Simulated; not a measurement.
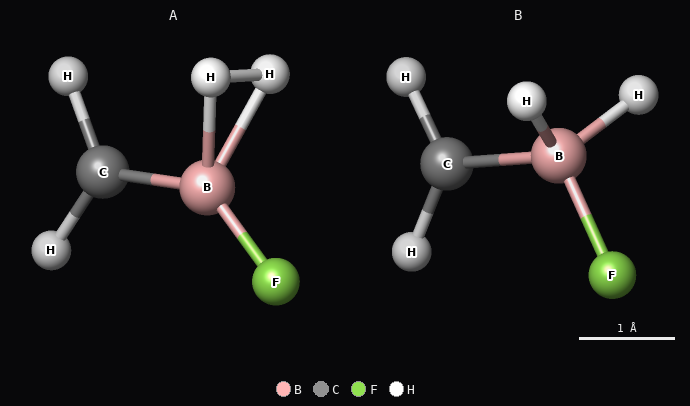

Two geometries of CH₄BF, drawn at one scale. One is the start of a relaxation, the other its converged end. Style: ball-and-stick. Shown from a free direction.

Computed with RKS PBE-D4/def2-SVP. Settings: force threshold 0.03 eV/Å; at most 250 steps.

### Which geometry has the lower energy?

Structure A is the relaxed one. The largest moves after the best rigid fit, 0.50 Å, are those of H atoms. Largest moves by element: H 0.50 Å, B 0.35 Å, F 0.13 Å, C 0.09 Å. Some distances before and after: H–H 1.823 → 0.954 Å, B–H 1.150 → 1.363 Å, B–C 1.546 → 1.443 Å, B–F 1.440 → 1.350 Å. Among the angles between lasting bonds that change: H–B–H 104.9° → 41.0°, C–B–F 116.0° → 139.2°, H–C–H 120.6° → 114.6°. Over 10 accepted moves (11 points after the start) the energy falls by 19.0 kcal/mol. The largest force component goes from 4.4 to 0.013 eV/Å. The line search rejected the trial step at point 5 of the run, counted from 0.

Run time: the run behind this (7 atoms in its input) took 19 s on 2 threads of Intel Xeon Platinum 8259CL. Command: `dft run in.yaml --threads 2 --pin off --events-out ev --progress --plain --max-ram 4352MiB`. The host was shared with other jobs. The program was a development build.
